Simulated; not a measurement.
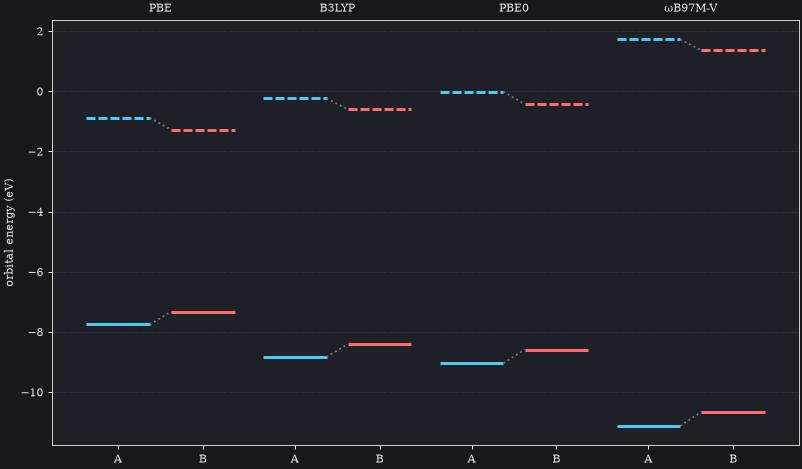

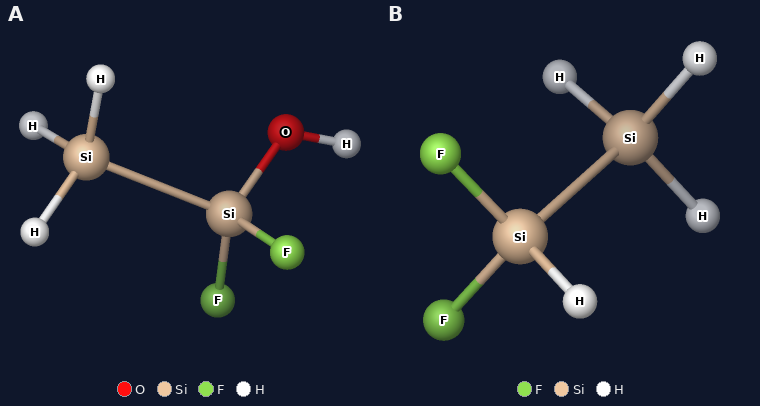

One change: A, Si₂H₄OF₂ (SMILES O[Si](F)(F)[SiH3]), becomes B, Si₂H₄F₂ (SMILES F[SiH](F)[SiH3]). OH on Si is replaced by H. HOMO (solid) and LUMO (dashed) computed in def2-TZVPP at PBE0-D4/def2-TZVP geometries, both minima by their frequencies, gas phase. Empty levels above zero depend strongly on the basis.

### What does the change do to HOMO and LUMO?

PBE: the HOMO rises by 0.43 eV, the LUMO falls by 0.39 eV, and the separation goes from 6.87 to 6.05 eV. B3LYP: the HOMO rises by 0.44 eV, the LUMO falls by 0.37 eV, and the separation goes from 8.60 to 7.80 eV. PBE0: the HOMO rises by 0.45 eV, the LUMO falls by 0.41 eV, and the separation goes from 9.03 to 8.17 eV. ωB97M-V: the HOMO rises by 0.47 eV, the LUMO falls by 0.36 eV, and the separation goes from 12.85 to 12.02 eV.

### Do the functionals agree on the effect?

They agree on the direction for both levels; the HOMO shift lies between 0.43 and 0.47 eV and the LUMO shift between −0.41 and −0.36 eV, while the separations themselves differ by up to 6.0 eV between functionals.
